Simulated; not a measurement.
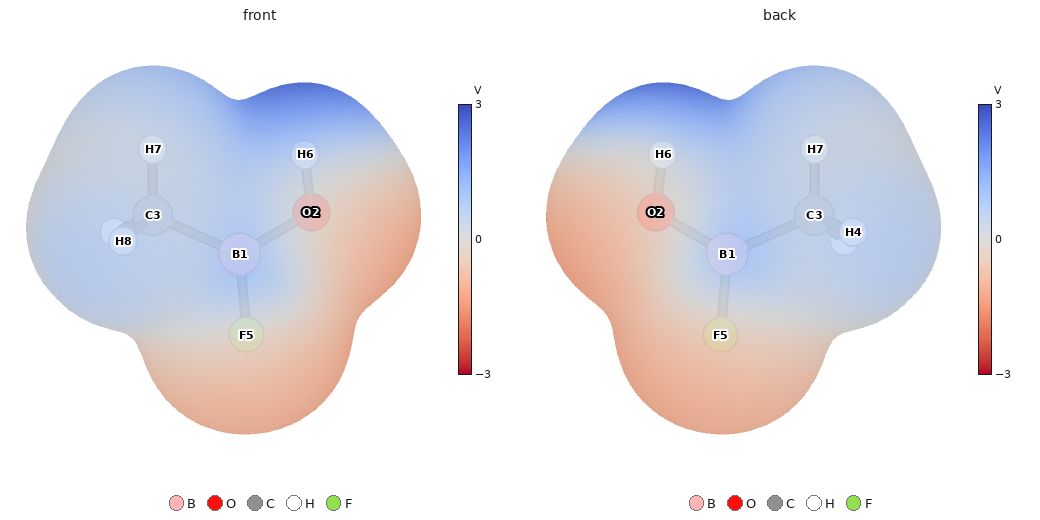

*CH4BFO. The electrostatic potential painted on the density surface at 0.001 e/bohr³, seen from the front and from behind; the colour scale runs from red (negative) to blue (positive).*

The reactant side of a reaction path; geometry: PBE0-D4/def2-TZVP.

These are results of an electronic-structure code, RKS PBE0-D4/def2-TZVPP, not measurements.

```
atom    x (Å)    y (Å)    z (Å)
   B  -0.4742   0.1069   0.5677
   O  -0.0521  -0.6141   1.6333
   C   0.2240   0.1746  -0.8330
   H  -0.4717  -0.1507  -1.6121
   F  -1.5885   0.8095   0.7679
   H   0.7505  -1.1090   1.4608
   H   1.1303  -0.4282  -0.9135
   H   0.4819   1.2108  -1.0709
```

> Where is the surface potential most negative and most positive?

The most negative region (about −1.2 V) lies over O2, the most positive (about +2.3 V) over H6. O2 is a likely acceptor of a hydrogen bond.

Cost: the PBE0-D4/def2-TZVPP run behind this (8 atoms in its input) took 2.2 s of wall time on 2 threads of Arm Neoverse V1. The host was shared, so the time is rough. The program was a development build.
